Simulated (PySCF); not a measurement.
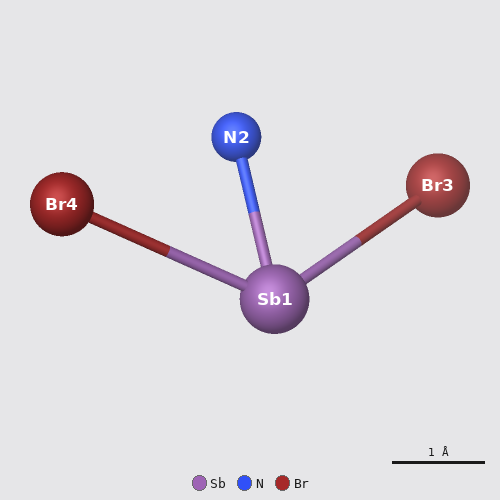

The computed geometry is a stationary point of PBE0/def2-SVP with core potentials, a saddle point of order 1.

Give these bond angles: N2–Sb1–Br3, Br3–Sb1–Br4.

```csv
angle,degrees
N2–Sb1–Br3,63.0
Br3–Sb1–Br4,125.9
```

Cost: the run behind this (4 atoms in its input) took 35 s (wall time) on 4 threads (processor not recorded).
